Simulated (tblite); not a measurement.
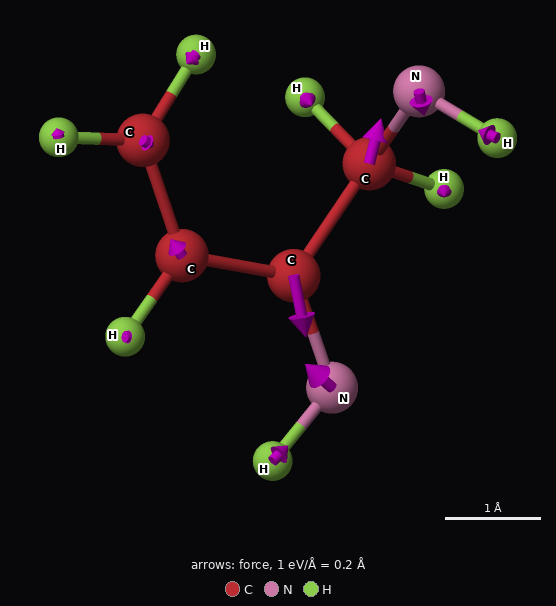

Starting geometry of C$_{4}$H$_{7}$N$_{2}$ (multiplicity 2) with the computed forces as purple arrows. A ball-and-stick model, seen at a tilt.

Method: tblite 0.8.0, GFN2-xTB geometry optimisation, gas phase. 

What follows when this structure is relaxed?

Answer. It isn't relaxed: the largest force vector, on a C atom, is 3.41 eV/Å. The final displacements have little in common with the starting forces (cosine between the two patterns 0.15). The atom that moves furthest after the best rigid fit is an H atom (0.54 Å). Largest moves by element: H 0.54 Å, N 0.34 Å, C 0.23 Å. Among the contacts that change: C–N 1.461 → 1.402 Å, C–C 1.480 → 1.534 Å, C–N 1.305 → 1.258 Å, H–N 1.055 → 1.017 Å. Bond angles that change, for instance: C–C–H 111.9° → 104.9°, C–C–H 116.5° → 123.4°, H–C–H 103.8° → 109.1°. Groups turn about C–C by about 20°. Over 95 geometry steps the energy falls by 0.381 eV.

Timing: the GFN2-xTB geometry optimisation behind this (13 atoms in its input) took 0.42 s on one thread of Arm Neoverse V1, with a peak memory of 0.18 GiB. The host was shared with other jobs.
